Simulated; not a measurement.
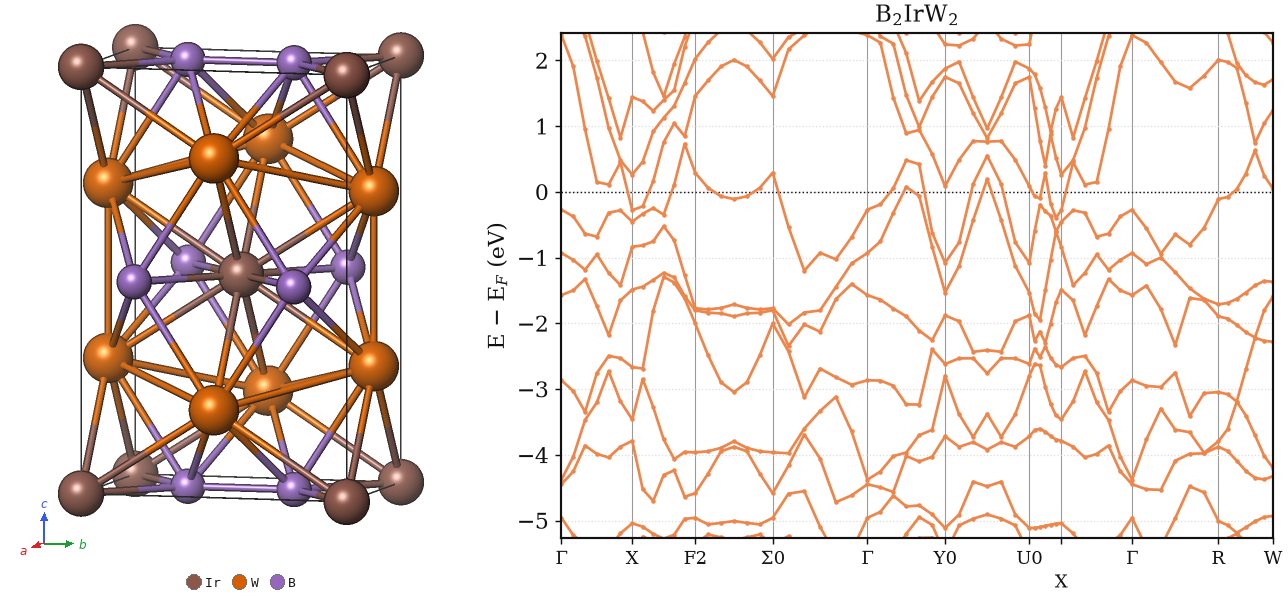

Band structure, beside the structure. Energies are counted from the Fermi level. The path runs straight from each named point to the next. The path has few k points, so lines between them are rough.

Calculation on B₂IrW₂, space group Immm (No. 71), 5 atoms in the cell, a structure borrowed from another compound; a = 3.20 Å, b = 4.53 Å, c = 4.53 Å, α = 76.33°, β = 110.67°, γ = 69.33°.

DFT with PBE, PAW plane waves, no spin polarisation, 8×8×8 k mesh.

Does this material conduct, going by its bands?

A metal: bands cross the Fermi level along this path.

Which levels at X lie nearest to the Fermi level?

At X the nearest levels lie 0.28 eV below and 0.26 eV above the Fermi level.

The structure was built from a prototype or by substitution, so it need not be a known phase. The atoms aren't at rest in this cell (largest force 2.0 eV/Å), so the relaxed material can differ. The cell is at 37 GPa in this functional. Spin-orbit coupling is left out, which matters for Ir and W.

Time and hardware: the run behind this (5 atoms in its input) took 76 s (wall time) on one thread (processor not recorded). The program was a development build.
